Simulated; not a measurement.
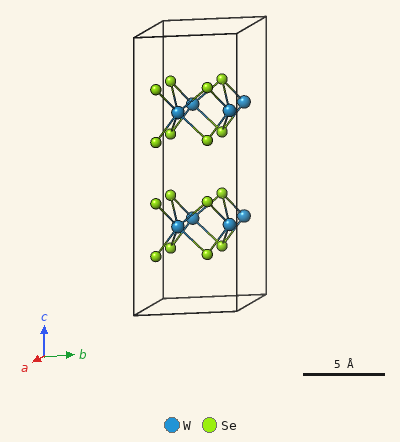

Figure 1. The input geometry (ball-and-stick view of the 2 × 2 repeat of the cell, with the vacuum cut short, seen slightly off an axis). Near neighbours in the crystal (not all of them lie inside the picture): W has 6 Se at 2.53 Å; Se has 3 W at 2.53 Å.

# Single-point calculation, with input and output: WSe₂

WSe₂ (slab, 6 atoms in the cell), computed with independent-particle optics of r2SCAN bands, plane waves, PAW.

The run did not end well. The geometry comes from this level: r2scan-rvv10.

**The input**
```yaml
crystal:
  lattice:
    - [3.2979447009, 0.0, 0.0]
    - [-1.6489723505, 2.8561038913, 0.0]
    - [0.0, 0.0, 44.8155508752]
  atoms:
    - { symbol: W, position: [0.3333333333, 0.6666666667, 0.232113951] }
    - { symbol: Se, position: [0.6666666667, 0.3333333333, 0.2692862746] }
    - { symbol: Se, position: [0.6666666667, 0.3333333333, 0.1949609145] }
    - { symbol: W, position: [0.3333333333, 0.6666666667, 0.3926691757] }
    - { symbol: Se, position: [0.6666666667, 0.3333333333, 0.4298222122] }
    - { symbol: Se, position: [0.6666666667, 0.3333333333, 0.3554968521] }
  periodic: [true, true, false]
kpoints:
  mp_grid: { grid: [12, 12, 1] }
hamiltonian:
  xc: r2scan
scf:
  occupations: { method: fixed }
output:
  optics: { e_range: [0, 13], de: 0.05, sigma: 0.1, bands: auto }
```

Run on 4 threads of Intel Xeon (Granite Rapids), 64 GiB of memory available, shared host.

Command:
```bash
dft run input.yaml --threads 4 --pin off --max-ram 5529MiB --backend cpu --events-out ev --progress --plain --runs-dir out
```

**The program's output**
```
Engine: dft, x86_64-unknown-linux-gnu
Pseudopotentials: kind: paw
Pseudopotential: W, paw, valence charge 14, recommended cutoff 500 eV (meta_gga), W.paw
Pseudopotential: Se, paw, valence charge 16, recommended cutoff 500 eV (meta_gga), Se.paw
Functional definition: r2SCAN
  parameter k0 = 0.174
  parameter k1 = 0.065
  parameter a1 = 4.9479
  exchange = r2scan_x(k0 = k0, k1 = k1, a1 = a1)
  correlation = r2scan_c
Crystal: 6 atoms, lattice volume = 422.130 Å³
Basis set: ecut = 500 eV, 10555 PW (Γ), exchange–correlation on 100×100×1440 points (64 copies of the dense FFT grid, shifted against one another)
Bands: 56, of which v1, the nominal top of the filled ones, is band 46 counted from 1 (45 counted from 0)
Symmetry: 12 space group operations
Space group: P-6m2 (ITA 187), of the structure as read, at distance tolerance 7.5e-5 Å
k-points: 19 of 144 (time reversal used)
Non-local potential: W, projectors of the file, l = 0: 3, l = 1: 2, l = 2: 2, l = 3: 1
Non-local potential: Se, projectors of the file, l = 0: 2, l = 1: 2, l = 2: 3, l = 3: 1
PAW form: soft (Blöchl's): semilocal exchange-correlation on the pseudo side does not see the compensation charge
PAW frozen core: W, regenerated for the run's functional (the file was generated under x = pbe(κ = 0.804, μ = 0.2195149727645171), c = pbe(β = 0.06672455060314922))
PAW frozen core: Se, regenerated for the run's functional (the file was generated under x = pbe(κ = 0.804, μ = 0.2195149727645171), c = pbe(β = 0.06672455060314922))
PAW one-centre angular grid: W, 590 points (default); XC on 160 Gauss nodes
PAW one-centre angular grid: Se, 590 points (default); XC on 160 Gauss nodes
Initial density: superposition of atomic densities (neutral atoms: chi_scale 0, normalization atom), corrected by the library's trained network
Initial wavefunctions: pseudopotential atomic-orbital guess
Functional: x = r2scan, c = r2scan; τ floored in thin density (d = 2e-4 eV/Å³)
SCF iter   1: F=—  HF=-42710.553144 eV  |F-HF|=—  |Δ(HF+E_count)|=         —  Δρ=3.05e-3  dr2=4.93e-2  dr2_τ=9.16e-2  ethr=1.77e-3  ⟨swp⟩=6.6  Hψ=4370  notcnv=0  defer=144
preconditioner: auto → Resta (q_TF=auto, 2.116 Å⁻¹)  ε∞=2.3  [insulator: Δε(μ)=1.667 eV  Ē_g=9.358 eV  n_scr=30 (ndim 8)  ℏωp=10.8 eV  f_vac=0.692  ε∞_Penn≈2.3  vacuum switching on, ρ_ref=6.4e-3 e/Å³]
SCF iter   2: F=—  HF=-42710.684463 eV  |F-HF|=—  |Δ(HF+E_count)|=   1.31e-1  Δρ=2.20e-3  dr2=6.30e-2  dr2_τ=1.43e-3  ethr=5.36e-5  ⟨swp⟩=4.3  Hψ=2610  notcnv=0  defer=151
SCF iter   3: F=—  HF=-42710.684405 eV  |F-HF|=—  |Δ(HF+E_count)|=   5.84e-5  Δρ=1.55e-3  dr2=1.62e-2  dr2_τ=4.59e-4  ethr=5.36e-5  ⟨swp⟩=3.6  Hψ=1585  notcnv=0  defer=151
SCF iter   4: F=—  HF=-42710.687820 eV  |F-HF|=—  |Δ(HF+E_count)|=   3.42e-3  Δρ=7.38e-4  dr2=1.54e-3  dr2_τ=8.29e-5  ethr=1.76e-5  ⟨swp⟩=3.0  Hψ=1553  notcnv=0  defer=151
SCF iter   5: F=—  HF=-42710.689270 eV  |F-HF|=—  |Δ(HF+E_count)|=   1.45e-3  Δρ=2.54e-4  dr2=6.84e-4  dr2_τ=6.16e-5  ethr=1.68e-6  ⟨swp⟩=3.9  Hψ=1992  notcnv=0  defer=152
SCF iter   6: F=—  HF=-42710.689294 eV  |F-HF|=—  |Δ(HF+E_count)|=   2.44e-5  Δρ=7.50e-5  dr2=6.10e-5  dr2_τ=5.64e-7  ethr=7.43e-7  ⟨swp⟩=3.0  Hψ=1360  notcnv=0  defer=152
SCF iter   7: F=—  HF=-42710.689321 eV  |F-HF|=—  |Δ(HF+E_count)|=   2.75e-5  Δρ=3.53e-5  dr2=1.12e-5  dr2_τ=5.49e-7  ethr=6.63e-8  ⟨swp⟩=3.7  Hψ=2280  notcnv=0  defer=151
SCF iter   8: F=—  HF=-42710.689322 eV  |F-HF|=—  |Δ(HF+E_count)|=   3.95e-7  Δρ=1.69e-5  dr2=2.94e-6  dr2_τ=1.98e-8  ethr=1.22e-8  ⟨swp⟩=2.8  Hψ=1611  notcnv=0  defer=149
SCF iter   9: F=—  HF=-42710.689369 eV  |F-HF|=—  |Δ(HF+E_count)|=   4.69e-5  Δρ=6.58e-6  dr2=4.99e-7  dr2_τ=7.55e-9  ethr=3.20e-9  ⟨swp⟩=2.4  Hψ=1479  notcnv=0  defer=144
SCF iter  10: F=—  HF=-42710.689369 eV  |F-HF|=—  |Δ(HF+E_count)|=   4.70e-8  Δρ=1.13e-6  dr2=6.40e-9  dr2_τ=6.33e-10  ethr=5.42e-10  ⟨swp⟩=3.1  Hψ=1694  notcnv=0  defer=140
SCF iter  11: F=—  HF=-42710.689369 eV  |F-HF|=—  |Δ(HF+E_count)|=   2.52e-9  Δρ=2.28e-7  dr2=4.87e-10  dr2_τ=1.63e-11  ethr=6.96e-12  ⟨swp⟩=4.0  Hψ=2496  notcnv=0  defer=140
SCF iter  12: F=—  HF=-42710.689369 eV  |F-HF|=—  |Δ(HF+E_count)|=  2.33e-10  Δρ=6.23e-8  dr2=1.93e-11  dr2_τ=1.78e-12  ethr=1.00e-12  ⟨swp⟩=4.0  Hψ=2387  notcnv=0  defer=140
SCF iter  13: F=—  HF=-42710.689369 eV  |F-HF|=—  |Δ(HF+E_count)|=  6.40e-10  Δρ=4.19e-8  dr2=1.68e-11  dr2_τ=7.30e-13  ethr=1.00e-12  ⟨swp⟩=20.6  Hψ=6283  notcnv=0
SCF iter  14: F=-42710.689369 eV  HF=-42710.689369 eV  |F-HF|=2.18e-10  |Δ(HF+E_count)|=  5.82e-11  Δρ=2.00e-8  dr2=7.10e-12  dr2_τ=3.70e-13  ethr=1.00e-12  ⟨swp⟩=3.9  Hψ=3207  notcnv=0
SCF 1 converged in 14 iterations: F = -42710.689369 eV  dr2 = 7.10e-12
  greatest PAW one-centre occupation: 1.000 electrons in one spin orbital (limit 2), on the Se atom at site 4 (counted from 0), in its partial waves of l = 2
```

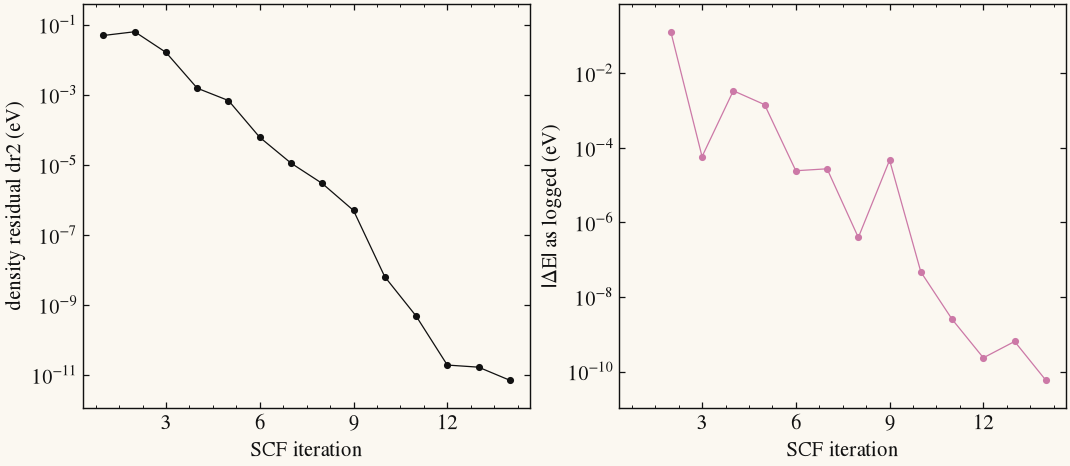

Figure 2. Convergence of the self-consistent field: density residual dr2 and size of the energy change against the SCF iteration. The run ended after 14 iterations.

```
NSCF: frozen V_eff on 19 k-points
Optics k sum: 0 of 19 k-points
```

**Outcome**

```json
{"quantity": "outcome", "value": "stopped at the time limit"}
{"quantity": "wall time", "value": "4 min (CPU time 14 min)"}
{"quantity": "peak memory", "value": "4.7 GiB"}
```

**What went wrong**

The run was cut off by its time limit, so the output is incomplete.
